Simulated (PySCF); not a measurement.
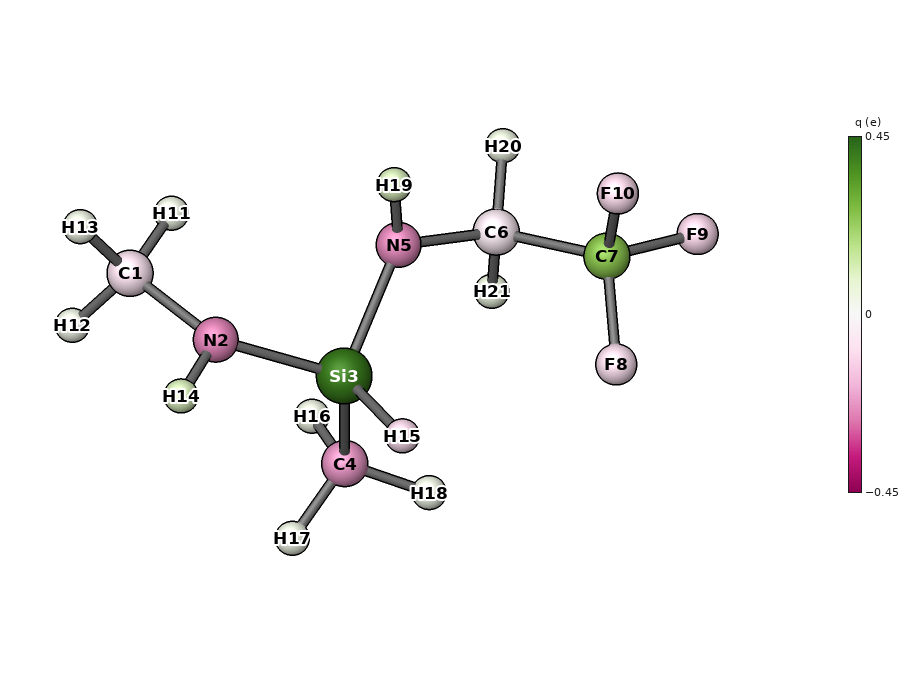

Atoms are coloured by their Hirshfeld charges. The computed structure is the end point of a GFN2-xTB optimisation. No frequency run is at hand to confirm it as a minimum. Method: PBE0/pcSseg-1, gas phase (PySCF 2.14.0).

Which atom carries the highest charge (most positive or least negative)?

Si3 (0.41 e).

And the lowest?

N2 (−0.25 e).

List the Hirshfeld charges.

```
atom  value (e)
  C1      −0.07
  N2      −0.25
 Si3       0.41
  C4      −0.22
  N5      −0.24
  C6      −0.05
  C7       0.25
  F8      −0.08
  F9      −0.10
 F10      −0.10
 H11       0.04
 H12       0.03
 H13       0.04
 H14       0.11
 H15      −0.10
 H16       0.04
 H17       0.04
 H18       0.04
 H19       0.11
 H20       0.05
 H21       0.05
```

The geometry is semi-empirical. Around Si such bond lengths and angles can be off by a tenth of an ångström or more and by several degrees, and values that hang on the shape move with them.

The PBE0/pcSseg-1 NMR shielding run behind this (21 atoms in its input) needed 47 s of wall time on one thread of Arm Neoverse V2, with a peak memory of 1.1 GiB. The host was shared with other jobs.
